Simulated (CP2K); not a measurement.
**SnH2F2 (SMILES [F][SnH2][F]): AM1**

Aim: the energy change on altering one bond length of SnH2F2 at AM1, from 2 runs. 

The calculation is run with CP2K 2026.2.

1 further run of the same task is left out (it didn't finish). Runs told in other sessions of the task aren't counted.

### Step 1. The structure to begin with

The species is SnH2F2 (5 atoms), meant as a singlet with charge 0. As SMILES, `[F][SnH2][F]`. The shape is that of a PBE0-D4/def2-TZVP optimisation.

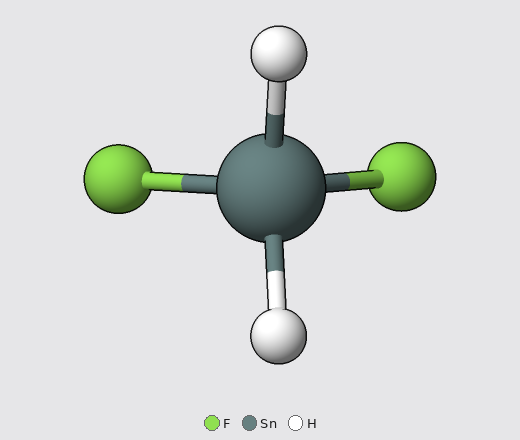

The structure, seen from a chosen angle (fluorine green, tin teal, hydrogen white).

### Step 2. A single-point energy at AM1

gas.inp

```
&GLOBAL
  PROJECT gas
  RUN_TYPE ENERGY
  PRINT_LEVEL MEDIUM
&END

&FORCE_EVAL
  METHOD QS
  &DFT
    &QS
      METHOD AM1
      EPS_DEFAULT 1.0E-10
      &SE
        &COULOMB
          CUTOFF [angstrom] 50
          RC_RANGE [angstrom] 0
        &END
        &EXCHANGE
          CUTOFF [angstrom] 50
          RC_RANGE [angstrom] 0
        &END
      &END
    &END
    &POISSON
      PERIODIC NONE
      POISSON_SOLVER ANALYTIC
    &END
    &SCF
      SCF_GUESS ATOMIC
      EPS_SCF 1.0E-06
      MAX_SCF 40
      &OT
        MINIMIZER DIIS
        PRECONDITIONER FULL_ALL
      &END
      &OUTER_SCF
        EPS_SCF 1.0E-06
        MAX_SCF 10
      &END
    &END
    &PRINT
      &MOMENTS
        PERIODIC F
        REFERENCE COM
        MAX_MOMENT 1
      &END
      &MO_CUBES
        NLUMO 1
        NHOMO -1
        WRITE_CUBE F
      &END
      &HIRSHFELD OFF
      &END
    &END
  &END
  &SUBSYS
    &CELL
      ABC 18.8 18.7 18.6
      PERIODIC NONE
    &END
    &COORD
      F     -0.343500    -0.356300     1.741400
      Sn     0.128900    -0.073200    -0.086200
      F     -1.231200     1.110700    -0.712400
      H     -0.087400    -1.547100    -0.889100
      H      1.583200     0.792100    -0.095000
    &END
    &TOPOLOGY
      &CENTER_COORDINATES
      &END
    &END
  &END
&END
```

Launch:

```bash
OMP_NUM_THREADS=1 cp2k.psmp -i gas.inp > gas.out 2>&1
```

Standard output:

```text
CP2K| version string:                                       CP2K version 2026.2
[...]
 GLOBAL| Method name                                                        CP2K
[...]
 GLOBAL| Run type                                                         ENERGY
[...]
                             - Atoms:                                          5
[...]
                             - Spherical basis functions:                     14
[...]
 Number of electrons:                                                         20
[...]
     1 OT DIIS     0.15E+00    0.0     0.28923555       -37.9036594667 -3.79E+01
[...]
    20 OT DIIS     0.15E+00    0.0     0.00000093       -39.6720704543 -7.75E-11
  *** SCF run converged in    20 steps ***
  Core-core repulsion energy [eV]:                            791.90949560745935
  Core Hamiltonian energy [eV]:                             -1834.16961817718311
  Two-electron integral energy [eV]:                          -74.54362989515579
  Electronic energy [eV]:                                   -1871.44143312476103
  Total energy [eV]:                                        -1079.53193751730169
  Atomic reference energy [eV]:                              1077.35067056653202
  Heat of formation [kcal/mol]:                               -50.30121483771636
[...]
 SE_DIPOLE| Moment [Debye]         -2.71658383       1.33533311       1.78089169
 SE_DIPOLE| Derivative [a.u.]       0.00000000       0.00000000       0.00000000
 *** WARNING in qs_scf_post_se.F:140 :: Printing of MO cube files not ***
 *** implemented for Semi-Empirical method.                           ***
 ENERGY| Total FORCE_EVAL ( QS ) energy [hartree]            -39.672070454336698
[...]
```

Run time: 0.86 s. Hardware: 1 thread of Intel Xeon 6975P-C (Granite Rapids), shared host; peak memory 0.19 GiB.

### Step 3. The distorted shape

mol.inp

```
&GLOBAL
  PROJECT_NAME mol
  RUN_TYPE ENERGY
  PRINT_LEVEL MEDIUM
&END GLOBAL

&FORCE_EVAL
  METHOD QUICKSTEP
  &DFT
    &QS
      METHOD AM1
      EPS_DEFAULT 1.0E-10
      &SE
        &COULOMB
          CUTOFF [angstrom] 50
          RC_RANGE [angstrom] 0
        &END COULOMB
        &EXCHANGE
          CUTOFF [angstrom] 50
          RC_RANGE [angstrom] 0
        &END EXCHANGE
      &END SE
    &END QS
    ! cluster boundary conditions
    &POISSON
      PERIODIC NONE
      POISSON_SOLVER ANALYTIC
    &END POISSON
    ! SCF settings
    &SCF
      SCF_GUESS ATOMIC
      EPS_SCF 1.0E-06
      MAX_SCF 40
      &OT
        MINIMIZER DIIS
        PRECONDITIONER FULL_ALL
      &END OT
      &OUTER_SCF
        EPS_SCF 1.0E-06
        MAX_SCF 10
      &END OUTER_SCF
    &END SCF
    ! extra output
    &PRINT
      &MOMENTS
        PERIODIC F
        REFERENCE COM
        MAX_MOMENT 1
      &END MOMENTS
      &MO_CUBES
        NLUMO 1
        NHOMO -1
        WRITE_CUBE F
      &END MO_CUBES
      &HIRSHFELD OFF
      &END HIRSHFELD
    &END PRINT
  &END DFT
  &SUBSYS
    ! box in angstrom
    &CELL
      ABC 19.2 19 18.6
      PERIODIC NONE
    &END CELL
    &COORD
      F      0.064548    -0.711486     1.929268
      Sn     0.536948    -0.428386     0.101668
      F     -1.231200     1.110700    -0.712400
      H      0.320648    -1.902286    -0.701232
      H      1.991248     0.436914     0.092868
    &END COORD
    &TOPOLOGY
      &CENTER_COORDINATES
      &END CENTER_COORDINATES
    &END TOPOLOGY
  &END SUBSYS
&END FORCE_EVAL
```

Launch:

```bash
OMP_NUM_THREADS=1 cp2k.psmp mol.inp > mol.out
```

Standard output:

```text
CP2K| version string:                                       CP2K version 2026.2
[...]
 GLOBAL| Method name                                                        CP2K
[...]
 GLOBAL| Run type                                                         ENERGY
[...]
                             - Atoms:                                          5
[...]
                             - Spherical basis functions:                     14
[...]
 Number of electrons:                                                         20
[...]
     1 OT DIIS     0.15E+00    0.0     0.26299666       -38.0912611296 -3.81E+01
[...]
    21 OT DIIS     0.15E+00    0.0     0.00000062       -39.6087013861 -3.26E-11
  *** SCF run converged in    21 steps ***
  Core-core repulsion energy [eV]:                            717.18754254244402
  Core Hamiltonian energy [eV]:                             -1827.14477122085009
  Two-electron integral energy [eV]:                           64.29930240512491
  Electronic energy [eV]:                                   -1794.99512001828771
  Total energy [eV]:                                        -1077.80757747584357
  Atomic reference energy [eV]:                              1077.35067056653202
  Heat of formation [kcal/mol]:                               -10.53652447171040
[...]
 SE_DIPOLE| Moment [Debye]         -3.79820061       2.29441023       1.23121513
 SE_DIPOLE| Derivative [a.u.]       0.00000000       0.00000000       0.00000000
 *** WARNING in qs_scf_post_se.F:140 :: Printing of MO cube files not ***
 *** implemented for Semi-Empirical method.                           ***
 ENERGY| Total FORCE_EVAL ( QS ) energy [hartree]            -39.608701386061895
[...]
```

Run time: 0.86 s. Hardware: 1 thread of Intel Xeon 6975P-C (Granite Rapids), shared host; peak memory 0.19 GiB.

### Step 4. Results

At AM1:

| quantity | value |
| --- | --- |
| first shape: total energy | -39.67207 Eh |
| first shape: dipole moment | 3.51 D |
| first shape: heat of formation | -50.3 kcal/mol |
| distorted shape: total energy | -39.60870 Eh |
| distorted shape: dipole moment | 4.61 D |
| distorted shape: heat of formation | -10.5 kcal/mol |
| energy change with the Sn2–F3 bond stretched from 1.909 to 2.481 Å | 1.724 eV |

In words: With the Sn2–F3 bond stretched from 1.909 to 2.481 Å the energy rises by 1.72 eV (166 kJ/mol). The first shape isn't relaxed at this level, so the change isn't measured from a minimum.
